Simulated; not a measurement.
CH2AuFO

```xyz
6

C     1.2205   -0.0802    0.8438
Au   -1.2795    0.0070   -1.0910
F     0.6593    0.8371    1.5834
O     0.7172   -0.5182   -0.1424
H     2.2022   -0.3898    1.2446
H    -2.6388    0.3558   -1.7471
```

Geometry: PBE0-D3(BJ)/def2-SVP; core potentials replace the inner electrons of Au.

The calculation used isolated molecule in a Gaussian basis; Kohn-Sham density functional theory, functional PBE0.

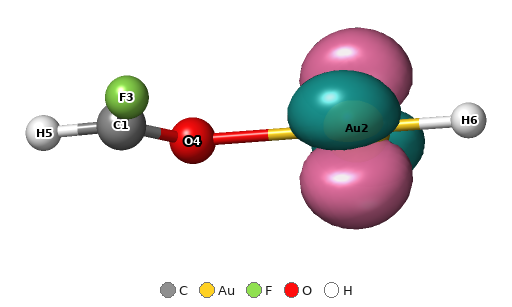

Figure 1. The HOMO−1 at ±0.2 Å⁻³ᐟ² (teal and pink are the two phases), seen from one side.

### What is the character of this orbital?

It lies mainly on Au2 (about 100 %). Its energy is −7.99 eV.

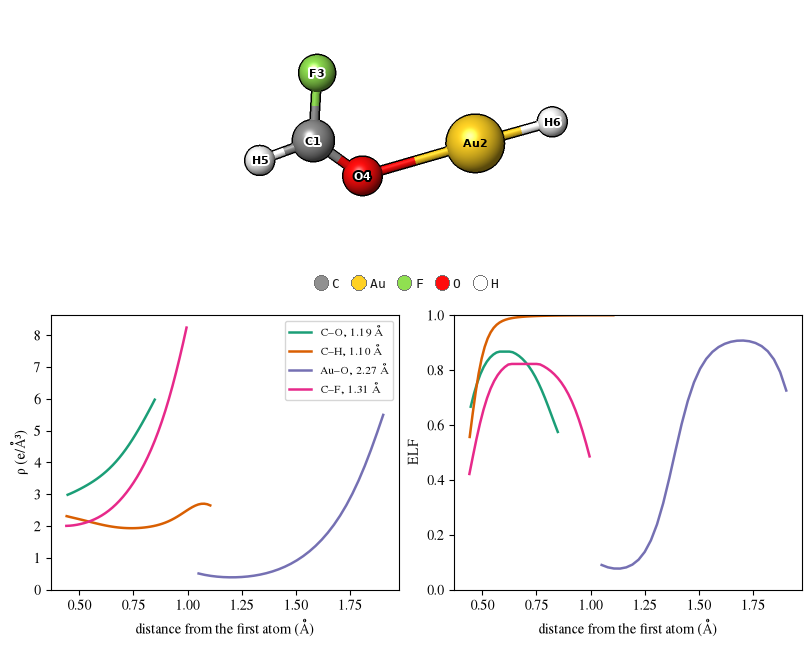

Figure 2. Electron density and electron localisation function along straight lines between neighbouring atoms. The curves leave out the atomic cores. The structure is drawn too.

### What can be read from the curves?

C–O (1.19 Å): the density is about 3.6 e/Å³ at the midpoint; the ELF peaks at about 0.85 between the atoms (a multiple bond).
C–H (1.10 Å): ρ at the midpoint is about 2.1 e/Å³; the ELF climbs to about 1 towards the hydrogen, as it does in any bond to H; a covalent bond by its length.
Au–O (2.27 Å): ρ at the midpoint is about 0.41 e/Å³; the ELF is about 0.10 at the midpoint.
C–F (1.31 Å): ρ is about 2.6 e/Å³ halfway; the ELF peaks at about 0.80 between the atoms, as expected for a shared but strongly polarised pair.

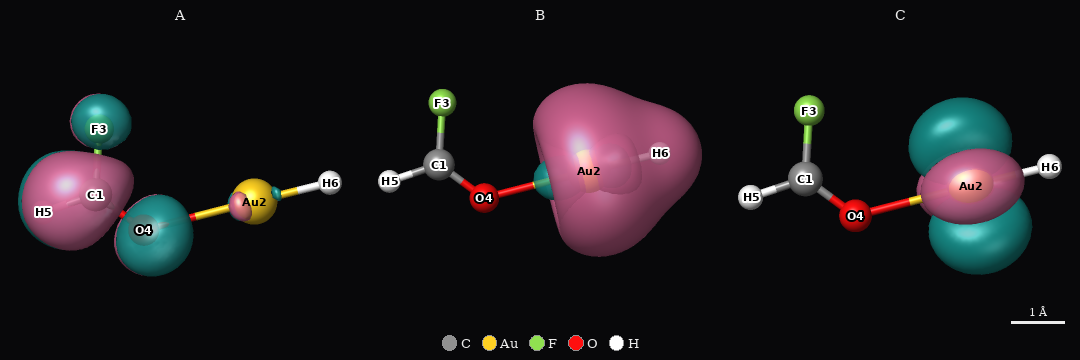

Figure 3. Three frontier orbitals at ±0.1 Å⁻³ᐟ² (teal and pink are the two phases), in no order.

### Which picture is the HOMO−1, the HOMO and the LUMO?

C is the HOMO−1 (−7.99 eV). It lies mainly on Au2 (about 100 %). B is the HOMO (−6.71 eV). Its weight (Hirshfeld) is mainly on Au2 (about 85 %) and H6 (about 10 %). A is the LUMO (−2.22 eV). By Hirshfeld shares it lies mainly on C1 (about 50 %), O4 (about 30 %), F3 (about 10 %) and H5 (about 10 %); it changes sign across the molecular plane (π type); π-antibonding (a node) across C1–O4.

### What is the HOMO–LUMO gap?

4.49 eV between the orbital energies.

The run behind this (6 atoms in its input) took 11 s of wall time on one thread of Intel Xeon at 2.5 GHz (Skylake/Cascade Lake). Launch command: `dft run input.yaml --threads 1 --pin off --max-ram 2610MiB --events-out events.jsonl --progress --plain --runs-dir runs`. The host was shared, and the program was a development build.
